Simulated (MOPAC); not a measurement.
# Run report: C2H5AlClF, geometry relaxation (part 1 of 3)

The run: geometry relaxation of C2H5AlClF, SMILES C[CH2][Al]([F])[Cl]. Method and program: PM7, closed shell, dispersion built in, COSMO solvent water (MOPAC 23.2.5).

The geometry comes from this level: GFN2-xTB.

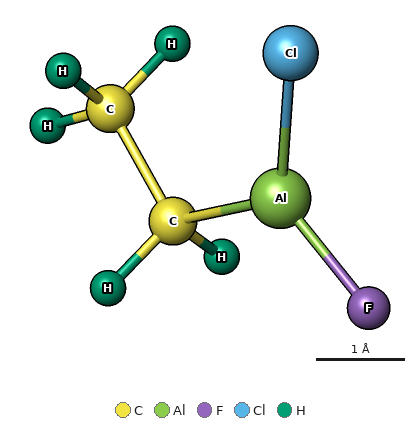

*The structure as given in the input (ball-and-stick view, seen at a tilt). Sticks mark near contacts.*

Bond lengths as drawn: Al–C 2.00 Å, Al–Cl 2.03 Å, Al–F 1.66 Å, C–C 1.53 Å and C–H 1.09 to 1.10 Å.

## Input file (mol.mop)
```
PM7 EPS=78.4 GNORM=0.01 CYCLES=300 BFGS THREADS=1 AUX(PRECISION=6)
job C2H5AlClF

C     0.000000  0    0.000000  0    0.000000  0   0   0   0
C     1.532339  1    0.000000  0    0.000000  0   1   0   0
Al    1.999362  1  112.846510  1    0.000000  0   2   1   0
F     1.657419  1  117.065770  1 -170.478180  1   3   2   1
Cl    2.028821  1  117.087100  1  179.568300  1   3   4   2
H     1.089875  1  110.796150  1 -175.740930  1   1   2   3
H     1.088631  1  108.227050  1 -121.782310  1   1   6   2
H     1.088308  1  107.684810  1  116.865580  1   1   7   6
H     1.096336  1  109.363100  1 -173.696550  1   2   1   8
H     1.095732  1  105.045240  1 -118.056240  1   2   9   1
```

Machine: 1 thread of Intel Xeon @ 2.50GHz (Skylake/Cascade Lake), 176 GiB of memory available, shared host.

Launched with:
```bash
mopac mol.mop
```

## Output
```
MOPAC v23.2.5
PM7 CALCULATION RESULTS

 *  PM7        - The PM7 Hamiltonian to be used
 *  EPS=78.4   - USE COSMO IMPLICIT SOLVATION MODEL
 *  BFGS       - USE THE BFGS GEOMETRY OPTIMIZER
 *  THREADS=1  - MULTI-THREADING NOT USED
 *  CYCLES=    - DO A MAXIMUM OF 300 STEPS
 *  GNORM      - EXIT WHEN GRADIENT NORM DROPS BELOW 0.010
 *  AUX        - OUTPUT AUXILIARY INFORMATION
PM7 EPS=78.4 GNORM=0.01 CYCLES=300 BFGS THREADS=1 AUX(PRECISION=6)
 job C2H5AlClF

  ATOM    CHEMICAL      BOND LENGTH      BOND ANGLE     TWIST ANGLE
 NUMBER    SYMBOL       (ANGSTROMS)      (DEGREES)       (DEGREES)
   (I)                     NA:I           NB:NA:I       NC:NB:NA:I       NA    NB    NC
     1       C          0.00000000       0.0000000       0.0000000        0     0     0
     2       C          1.53233900  *    0.0000000       0.0000000        1     0     0
     3      Al          1.99936200  *  112.8465100  *    0.0000000        2     1     0
     4       F          1.65741900  *  117.0657700  * -170.4781800  *     3     2     1
     5      Cl          2.02882100  *  117.0871000  *  179.5683000  *     3     4     2
     6       H          1.08987500  *  110.7961500  * -175.7409300  *     1     2     3
     7       H          1.08863100  *  108.2270500  * -121.7823100  *     1     6     2
     8       H          1.08830800  *  107.6848100  *  116.8655800  *     1     7     6
     9       H          1.09633600  *  109.3631000  * -173.6965500  *     2     1     8
    10       H          1.09573200  *  105.0452400  * -118.0562400  *     2     9     1

          CARTESIAN COORDINATES

    NO.       ATOM           X           Y           Z

     1         C          0.0000      0.0000      0.0000
     2         C          1.5323      0.0000      0.0000
     3        Al          2.3086      1.8425      0.0000
     4         F          3.9428      1.9723     -0.2441
     5        Cl          1.2774      3.5662      0.2855
     6         H         -0.3870     -1.0161      0.0757
     7         H         -0.3882      0.5755      0.8385
     8         H         -0.3870      0.4457     -0.9143
     9         H          1.8958     -0.5526      0.8743
    10         H          1.9076     -0.5579     -0.8652

           Empirical Formula: C2 H5 Al F Cl  =    10 atoms

      MOLECULAR POINT GROUP   :   C1

      RHF CALCULATION, NO. OF DOUBLY OCCUPIED LEVELS = 15

          Geometry optimization using BFGS
 CYCLE:     1 TIME:   0.027 TIME LEFT:  2.00D  GRAD.:    19.595 HEAT: -156.3972
 CYCLE:     2 TIME:   0.027 TIME LEFT:  2.00D  GRAD.:  1598.304 HEAT: -159.7474
 CYCLE:     3 TIME:   0.023 TIME LEFT:  2.00D  GRAD.:    43.102 HEAT: -159.7860
 CYCLE:     4 TIME:   0.016 TIME LEFT:  2.00D  GRAD.:    35.177 HEAT: -161.4207
 CYCLE:     5 TIME:   0.016 TIME LEFT:  2.00D  GRAD.:    24.859 HEAT: -163.0076
 CYCLE:     6 TIME:   0.012 TIME LEFT:  2.00D  GRAD.:    22.882 HEAT: -163.6221
 CYCLE:     7 TIME:   0.012 TIME LEFT:  2.00D  GRAD.:    18.867 HEAT: -163.8217
 CYCLE:     8 TIME:   0.016 TIME LEFT:  2.00D  GRAD.:    19.230 HEAT: -163.9869
 CYCLE:     9 TIME:   0.012 TIME LEFT:  2.00D  GRAD.:    18.935 HEAT: -164.1374
 CYCLE:    10 TIME:   0.012 TIME LEFT:  2.00D  GRAD.:    16.419 HEAT: -164.2225
 CYCLE:    11 TIME:   0.012 TIME LEFT:  2.00D  GRAD.:    15.689 HEAT: -164.4833
 CYCLE:    12 TIME:   0.035 TIME LEFT:  2.00D  GRAD.:    19.656 HEAT: -164.7927
 CYCLE:    13 TIME:   0.012 TIME LEFT:  2.00D  GRAD.:    28.562 HEAT: -164.9438
 CYCLE:    14 TIME:   0.012 TIME LEFT:  2.00D  GRAD.:    24.657 HEAT: -165.4240
 CYCLE:    15 TIME:   0.012 TIME LEFT:  2.00D  GRAD.:    21.332 HEAT: -165.8662
 CYCLE:    16 TIME:   0.016 TIME LEFT:  2.00D  GRAD.:    20.539 HEAT: -166.4573
 CYCLE:    17 TIME:   0.012 TIME LEFT:  2.00D  GRAD.:    10.098 HEAT: -166.7646
 CYCLE:    18 TIME:   0.020 TIME LEFT:  2.00D  GRAD.:   319.039 HEAT: -166.9571
 CYCLE:    19 TIME:   0.043 TIME LEFT:  2.00D  GRAD.:     6.041 HEAT: -166.9587
 CYCLE:    20 TIME:   0.012 TIME LEFT:  2.00D  GRAD.:     6.308 HEAT: -166.9731
 CYCLE:    21 TIME:   0.020 TIME LEFT:  2.00D  GRAD.:     6.226 HEAT: -166.9756
 CYCLE:    22 TIME:   0.008 TIME LEFT:  2.00D  GRAD.:     6.194 HEAT: -166.9869
 CYCLE:    23 TIME:   0.016 TIME LEFT:  2.00D  GRAD.:     6.038 HEAT: -166.9873
 CYCLE:    24 TIME:   0.016 TIME LEFT:  2.00D  GRAD.:     6.177 HEAT: -167.0079
 CYCLE:    25 TIME:   0.020 TIME LEFT:  2.00D  GRAD.:     6.466 HEAT: -167.0563
 CYCLE:    26 TIME:   0.059 TIME LEFT:  2.00D  GRAD.:     6.718 HEAT: -167.0602
 CYCLE:    27 TIME:   0.031 TIME LEFT:  2.00D  GRAD.:     6.579 HEAT: -167.0622
 CYCLE:    28 TIME:   0.016 TIME LEFT:  2.00D  GRAD.:     6.421 HEAT: -167.0676
 CYCLE:    29 TIME:   0.027 TIME LEFT:  2.00D  GRAD.:     6.264 HEAT: -167.0688
 CYCLE:    30 TIME:   0.039 TIME LEFT:  2.00D  GRAD.:     6.337 HEAT: -167.0689
 CYCLE:    31 TIME:   0.070 TIME LEFT:  2.00D  GRAD.:     6.337 HEAT: -167.0689
 CYCLE:    32 TIME:   0.012 TIME LEFT:  2.00D  GRAD.:     6.372 HEAT: -167.0696
 CYCLE:    33 TIME:   0.012 TIME LEFT:  2.00D  GRAD.:     6.357 HEAT: -167.0708
 CYCLE:    34 TIME:   0.051 TIME LEFT:  2.00D  GRAD.:     6.349 HEAT: -167.0708
 CYCLE:    35 TIME:   0.016 TIME LEFT:  2.00D  GRAD.:     6.341 HEAT: -167.0708
 CYCLE:    36 TIME:   0.012 TIME LEFT:  2.00D  GRAD.:     6.330 HEAT: -167.0713
 CYCLE:    37 TIME:   0.016 TIME LEFT:  2.00D  GRAD.:     6.321 HEAT: -167.0714
 CYCLE:    38 TIME:   0.016 TIME LEFT:  2.00D  GRAD.:     6.317 HEAT: -167.0715
 CYCLE:    39 TIME:   0.016 TIME LEFT:  2.00D  GRAD.:     6.314 HEAT: -167.0715
 CYCLE:    40 TIME:   0.020 TIME LEFT:  2.00D  GRAD.:     6.320 HEAT: -167.0715
 CYCLE:    41 TIME:   0.023 TIME LEFT:  2.00D  GRAD.:     6.322 HEAT: -167.0719
 CYCLE:    42 TIME:   0.023 TIME LEFT:  2.00D  GRAD.:     6.320 HEAT: -167.0722
 CYCLE:    43 TIME:   0.027 TIME LEFT:  2.00D  GRAD.:     6.320 HEAT: -167.0722
 CYCLE:    44 TIME:   0.035 TIME LEFT:  2.00D  GRAD.:     6.321 HEAT: -167.0725
 CYCLE:    45 TIME:   0.016 TIME LEFT:  2.00D  GRAD.:     6.301 HEAT: -167.0725
 CYCLE:    46 TIME:   0.023 TIME LEFT:  2.00D  GRAD.:     6.313 HEAT: -167.0725
 CYCLE:    47 TIME:   0.035 TIME LEFT:  2.00D  GRAD.:     6.937 HEAT: -167.0736
 CYCLE:    48 TIME:   0.016 TIME LEFT:  2.00D  GRAD.:     6.910 HEAT: -167.0736
 CYCLE:    49 TIME:   0.016 TIME LEFT:  2.00D  GRAD.:     6.877 HEAT: -167.0739
 CYCLE:    50 TIME:   0.016 TIME LEFT:  2.00D  GRAD.:     6.800 HEAT: -167.0755

                    NO POINT LOWER IN ENERGY THAN THE STARTING POINT
                    COULD BE FOUND IN THE LINE MINIMIZATION
 CYCLE:    51 TIME:   0.082 TIME LEFT:  2.00D  GRAD.:     6.406 HEAT: -167.0755
 CYCLE:    52 TIME:   0.020 TIME LEFT:  2.00D  GRAD.:     5.362 HEAT: -167.1180
 CYCLE:    53 TIME:   0.012 TIME LEFT:  2.00D  GRAD.:     4.723 HEAT: -167.2667
 CYCLE:    54 TIME:   0.012 TIME LEFT:  2.00D  GRAD.:     3.277 HEAT: -167.2999
 CYCLE:    55 TIME:   0.020 TIME LEFT:  2.00D  GRAD.:     6.524 HEAT: -167.4171
 CYCLE:    56 TIME:   0.008 TIME LEFT:  2.00D  GRAD.:     3.516 HEAT: -167.4838
 CYCLE:    57 TIME:   0.012 TIME LEFT:  2.00D  GRAD.:     1.961 HEAT: -167.4859
 CYCLE:    58 TIME:   0.012 TIME LEFT:  2.00D  GRAD.:     1.582 HEAT: -167.4880
 CYCLE:    59 TIME:   0.016 TIME LEFT:  2.00D  GRAD.:    14.839 HEAT: -167.4962
 CYCLE:    60 TIME:   0.016 TIME LEFT:  2.00D  GRAD.:     0.812 HEAT: -167.4962
 CYCLE:    61 TIME:   0.020 TIME LEFT:  2.00D  GRAD.:     0.958 HEAT: -167.4963
 CYCLE:    62 TIME:   0.008 TIME LEFT:  2.00D  GRAD.:     0.505 HEAT: -167.4964
 CYCLE:    63 TIME:   0.035 TIME LEFT:  2.00D  GRAD.:     0.860 HEAT: -167.4966
 CYCLE:    64 TIME:   0.043 TIME LEFT:  2.00D  GRAD.:     1.371 HEAT: -167.5003
 CYCLE:    65 TIME:   0.051 TIME LEFT:  2.00D  GRAD.:     1.330 HEAT: -167.5003

                    NO POINT LOWER IN ENERGY THAN THE STARTING POINT
                    COULD BE FOUND IN THE LINE MINIMIZATION
 CYCLE:    66 TIME:   0.059 TIME LEFT:  2.00D  GRAD.:     1.363 HEAT: -167.5003
 CYCLE:    67 TIME:   0.020 TIME LEFT:  2.00D  GRAD.:     0.914 HEAT: -167.5076
 CYCLE:    68 TIME:   0.012 TIME LEFT:  2.00D  GRAD.:     1.012 HEAT: -167.5117
 CYCLE:    69 TIME:   0.020 TIME LEFT:  2.00D  GRAD.:     0.928 HEAT: -167.5118
 CYCLE:    70 TIME:   0.020 TIME LEFT:  2.00D  GRAD.:     0.616 HEAT: -167.5121
 CYCLE:    71 TIME:   0.020 TIME LEFT:  2.00D  GRAD.:     0.676 HEAT: -167.5122
 CYCLE:    72 TIME:   0.047 TIME LEFT:  2.00D  GRAD.:     0.664 HEAT: -167.5122
 CYCLE:    73 TIME:   0.031 TIME LEFT:  2.00D  GRAD.:     1.051 HEAT: -167.5124
 CYCLE:    74 TIME:   0.016 TIME LEFT:  2.00D  GRAD.:     0.876 HEAT: -167.5124
 CYCLE:    75 TIME:   0.023 TIME LEFT:  2.00D  GRAD.:     0.886 HEAT: -167.5124
 CYCLE:    76 TIME:   0.039 TIME LEFT:  2.00D  GRAD.:     0.711 HEAT: -167.5125
 CYCLE:    77 TIME:   0.023 TIME LEFT:  2.00D  GRAD.:     0.677 HEAT: -167.5126
 CYCLE:    78 TIME:   0.020 TIME LEFT:  2.00D  GRAD.:     0.669 HEAT: -167.5126
 CYCLE:    79 TIME:   0.020 TIME LEFT:  2.00D  GRAD.:     0.660 HEAT: -167.5126
 CYCLE:    80 TIME:   0.020 TIME LEFT:  2.00D  GRAD.:     0.652 HEAT: -167.5126
 CYCLE:    81 TIME:   0.031 TIME LEFT:  2.00D  GRAD.:     0.661 HEAT: -167.5126
 CYCLE:    82 TIME:   0.031 TIME LEFT:  2.00D  GRAD.:     0.661 HEAT: -167.5126
 CYCLE:    83 TIME:   0.016 TIME LEFT:  2.00D  GRAD.:     0.651 HEAT: -167.5126
 CYCLE:    84 TIME:   0.016 TIME LEFT:  2.00D  GRAD.:     0.630 HEAT: -167.5126
 CYCLE:    85 TIME:   0.027 TIME LEFT:  2.00D  GRAD.:     0.647 HEAT: -167.5127
 CYCLE:    86 TIME:   0.027 TIME LEFT:  2.00D  GRAD.:     0.715 HEAT: -167.5128
 CYCLE:    87 TIME:   0.047 TIME LEFT:  2.00D  GRAD.:     0.705 HEAT: -167.5128
 CYCLE:    88 TIME:   0.035 TIME LEFT:  2.00D  GRAD.:     0.705 HEAT: -167.5128
 CYCLE:    89 TIME:   0.027 TIME LEFT:  2.00D  GRAD.:     0.710 HEAT: -167.5128
 CYCLE:    90 TIME:   0.023 TIME LEFT:  2.00D  GRAD.:     1.630 HEAT: -167.5136
 CYCLE:    91 TIME:   0.023 TIME LEFT:  2.00D  GRAD.:     1.648 HEAT: -167.5136
 CYCLE:    92 TIME:   0.016 TIME LEFT:  2.00D  GRAD.:     0.786 HEAT: -167.5144
 CYCLE:    93 TIME:   0.027 TIME LEFT:  2.00D  GRAD.:     0.788 HEAT: -167.5144
 CYCLE:    94 TIME:   0.020 TIME LEFT:  2.00D  GRAD.:     0.789 HEAT: -167.5144
 CYCLE:    95 TIME:   0.023 TIME LEFT:  2.00D  GRAD.:     0.793 HEAT: -167.5145
 CYCLE:    96 TIME:   0.020 TIME LEFT:  2.00D  GRAD.:     0.803 HEAT: -167.5145
 CYCLE:    97 TIME:   0.031 TIME LEFT:  2.00D  GRAD.:     0.805 HEAT: -167.5146
 CYCLE:    98 TIME:   0.020 TIME LEFT:  2.00D  GRAD.:     0.807 HEAT: -167.5147
 CYCLE:    99 TIME:   0.023 TIME LEFT:  2.00D  GRAD.:     0.808 HEAT: -167.5147
 CYCLE:   100 TIME:   0.020 TIME LEFT:  2.00D  GRAD.:     0.801 HEAT: -167.5148
 CYCLE:   101 TIME:   0.023 TIME LEFT:  2.00D  GRAD.:     0.801 HEAT: -167.5149

                    NO POINT LOWER IN ENERGY THAN THE STARTING POINT
                    COULD BE FOUND IN THE LINE MINIMIZATION
 CYCLE:   102 TIME:   0.027 TIME LEFT:  2.00D  GRAD.:     0.804 HEAT: -167.5149

                    NO POINT LOWER IN ENERGY THAN THE STARTING POINT
                    COULD BE FOUND IN THE LINE MINIMIZATION

                    SINCE COS WAS JUST RESET,THE SEARCH IS BEING ENDED

 -------------------------------------------------------------------------------
 PM7 EPS=78.4 GNORM=0.01 CYCLES=300 BFGS THREADS=1 AUX(PRECISION=6)
 job C2H5AlClF

     THE LINE MINIMIZATION FAILED TWICE IN A ROW.   TAKE CARE!
     SCF FIELD WAS ACHIEVED

                              PM7 CALCULATION

          FINAL HEAT OF FORMATION =       -167.51487 KCAL/MOL =    -700.88222 KJ/MOL
          VAN DER WAALS AREA      =        136.83 SQUARE ANGSTROMS

          DIELECTRIC ENERGY       =         -0.47675 EV
          COSMO AREA              =        136.83 SQUARE ANGSTROMS
          COSMO VOLUME            =        124.88 CUBIC ANGSTROMS

          GRADIENT NORM           =          0.80498          =       0.25456 PER ATOM
          IONIZATION POTENTIAL    =         10.022881 EV
          HOMO LUMO ENERGIES (EV) =        -10.023  0.877
          NO. OF FILLED LEVELS    =         15
          MOLECULAR WEIGHT        =        110.4944         POINT GROUP:  C1

          MOLECULAR DIMENSIONS (Angstroms)

            Atom       Atom       Distance
            H     8   Cl     5     5.58143
            F     4    H     7     4.06622
            F     4    H     6     1.59213

          SCF CALCULATIONS        =        300

          WALL-CLOCK TIME         =      2.480 SECONDS
          COMPUTATION TIME        =      2.465 SECONDS

  ATOM    CHEMICAL      BOND LENGTH      BOND ANGLE     TWIST ANGLE
 NUMBER    SYMBOL       (ANGSTROMS)      (DEGREES)       (DEGREES)
   (I)                     NA:I           NB:NA:I       NC:NB:NA:I       NA    NB    NC
     1       C          0.00000000       0.0000000       0.0000000        0     0     0
     2       C          1.47660498  *    0.0000000       0.0000000        1     0     0
     3      Al          1.96786717  *  164.7202561  *    0.0000000        2     1     0
     4       F          1.63001008  *  125.5749944  *  -79.6158285  *     3     2     1
     5      Cl          2.04411761  *  108.6703354  * -173.7878482  *     3     4     2
     6       H          1.10062940  *  113.0155139  * -177.7567193  *     1     2     3
     7       H          1.10077284  *  106.7393196  * -123.1837551  *     1     6     2
     8       H          1.10079582  *  106.6622303  *  113.6744344  *     1     7     6
     9       H          1.21130984  *  117.0546382  *  179.2152063  *     2     1     8
    10       H          1.20633719  *  102.3236214  * -129.8031962  *     2     9     1

                             CARTESIAN COORDINATES

   1    C        0.000000000     0.000000000     0.000000000
   2    C        1.476604984     0.000000000     0.000000000
   3   Al        3.374909319     0.518596025     0.000000000
   4    F        4.226700086     0.999020649    -1.304061934
   5   Cl        4.542339177     0.742475259     1.662949921
   6    H       -0.430324476    -1.012241879     0.039652199
   7    H       -0.407068287     0.551517856     0.861292234
   8    H       -0.407267910     0.479832821    -0.903130530
   9    H        2.027557115    -0.493046968     0.959493594
  10    H        2.031385300    -0.543671742    -0.922978466

           Empirical Formula: C2 H5 Al F Cl  =    10 atoms

      MOLECULAR POINT GROUP   :   C1

                  EIGENVALUES
 -40.23417 -27.23634 -26.21582 -22.09741 -16.88304 -16.22123 -15.92352 -15.48082
 -14.43817 -13.92372 -13.65404 -12.79874 -12.42082 -11.49879 -10.02288   0.87677
   1.50916   2.62404   2.90883   4.71986   4.80285   5.55262   6.04615   6.05022
   7.19577  16.57073  16.84155  17.32426  19.31968  20.01689  70.87767  70.90706
  71.14701  71.29475  71.45146

              NET ATOMIC CHARGES AND DIPOLE CONTRIBUTIONS

  ATOM NO.   TYPE          CHARGE      No. of ELECS.   s-Pop       p-Pop       d-Pop
    1          C          -0.423444        4.4234     1.03948     3.38397
    2          C          -0.346263        4.3463     1.07814     3.26813
    3         Al           0.633866        2.3661     0.16128     1.25266     0.95219
    4          F          -0.411692        7.4117     1.89774     5.51395
    5         Cl          -0.265213        7.2652     1.95552     5.30693     0.00276
    6          H           0.141347        0.8587     0.85865
    7          H           0.152524        0.8475     0.84748
    8          H           0.152366        0.8476     0.84763
    9          H           0.186042        0.8140     0.81396
   10          H           0.180466        0.8195     0.81953
 DIPOLE           X         Y         Z       TOTAL
 POINT-CHG.    -3.641    -2.186     0.515     4.278
 HYBRID         0.502    -1.077    -0.720     1.390
 SUM           -3.139    -3.263    -0.206     4.532

          ATOMIC ORBITAL ELECTRON POPULATIONS

     Atom    s        px        py        pz      x^2-y^2     xz        z^2       yz        xy
    1  C   1.03948   1.02817   1.17503   1.18077
    2  C   1.07814   1.02101   1.35753   0.88959
    3 Al   0.16128   0.49571   0.32006   0.43689   0.18432   0.26767   0.18606   0.14501   0.16913
    4  F   1.89774   1.84426   1.85187   1.81782
    5 Cl   1.95552   1.77163   1.83822   1.69708   0.00043   0.00020   0.00118   0.00047   0.00048
    6  H   0.85865
    7  H   0.84748
    8  H   0.84763
    9  H   0.81396
   10  H   0.81953

 *                    *
 * JOB ENDED NORMALLY *
 *                    *

 TOTAL JOB TIME:             2.48 SECONDS

 == MOPAC DONE ==
```

## Trajectory as extended XYZ (Å, eV, eV/Å), 88 of the 102 frames kept, from step=0 to step=101
```
10
Properties=species:S:1:pos:R:3 step=0 energy=-6.78202
C     0.0000    0.0000    0.0000
C     1.5379    0.0000    0.0000
Al    2.5287    1.7765    0.0000
F     4.1298    1.7317   -0.0799
Cl    1.6776    3.5784    0.0331
H    -0.3700   -1.0268    0.0954
H    -0.4174    0.5814    0.8347
H    -0.4159    0.4110   -0.9303
H     1.9646   -0.4967    0.8917
H     1.9299   -0.4658   -0.9220
10
Properties=species:S:1:pos:R:3 step=1 energy=-6.92730
C     0.0000    0.0000    0.0000
C     1.5243    0.0000    0.0000
Al    2.9131    1.5129    0.0000
F     4.4407    1.1096    0.0498
Cl    2.4355    3.4359   -0.1032
H    -0.3726   -1.0246    0.0989
H    -0.4270    0.5850    0.8248
H    -0.4063    0.3968   -0.9384
H     2.0010   -0.4653    0.8808
H     1.9779   -0.3258   -0.9551
10
Properties=species:S:1:pos:R:3 step=2 energy=-6.92898
C     0.0000    0.0000    0.0000
C     1.5226    0.0000    0.0000
Al    2.9182    1.5090    0.0000
F     4.4528    1.1380    0.0362
Cl    2.3764    3.4160   -0.0728
H    -0.3732   -1.0243    0.0993
H    -0.4282    0.5857    0.8232
H    -0.4042    0.3955   -0.9396
H     2.0041   -0.4618    0.8797
H     1.9834   -0.3111   -0.9568
10
Properties=species:S:1:pos:R:3 step=3 energy=-6.99987
C     0.0000    0.0000    0.0000
C     1.5085    0.0000    0.0000
Al    2.9768    1.4110    0.0000
F     4.5170    1.0300   -0.0564
Cl    2.4354    3.3269    0.1186
H    -0.3853   -1.0218    0.1022
H    -0.3777    0.5829    0.8472
H    -0.4440    0.4145   -0.9129
H     2.0208   -0.4766    0.8647
H     2.0309   -0.2363   -0.9626
```
